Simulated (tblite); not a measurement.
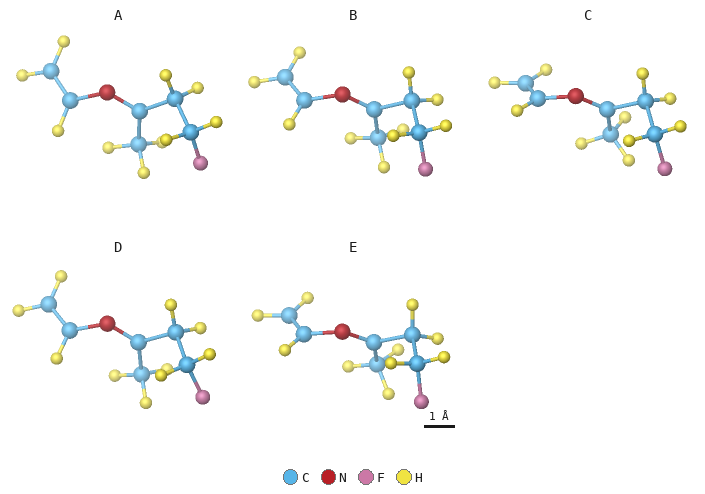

5 geometries from one relaxation of C₆H₁₀FN, in shuffled order. The picture is a ball-and-stick view, seen at a tilt.

These are results of GFN2-xTB geometry optimisation, gas phase (tblite), not measurements. 

Q: Order the frames from highest to lowest energy.

A: A, D, B, E, C. They are steps 0, 77, 89, 110, 170, at +0.611 eV, +0.070 eV, +0.050 eV, +0.021 eV relative to the last. The atom that moves furthest after the best rigid fit is an H atom (1.44 Å). Largest moves by element: H 1.44 Å, C 0.46 Å, F 0.39 Å, N 0.32 Å. Some distances before and after: C–N 1.433 → 1.371 Å, C–H 1.130 → 1.087 Å, C–C 1.474 → 1.508 Å, C–H 1.105 → 1.075 Å. Bond angles that change, for instance: N–C–C 117.6° → 126.6°, N–C–H 121.4° → 112.5°, C–C–C 124.8° → 116.3°. Groups turn about C–N by about 70°, C–C by about 30°. After 170 geometry steps the energy has fallen by 0.611 eV. The run took 2.6 s on 1 thread of Intel(R) Xeon(R) Platinum 8259CL CPU @ 2.50GHz, with other jobs on the host.
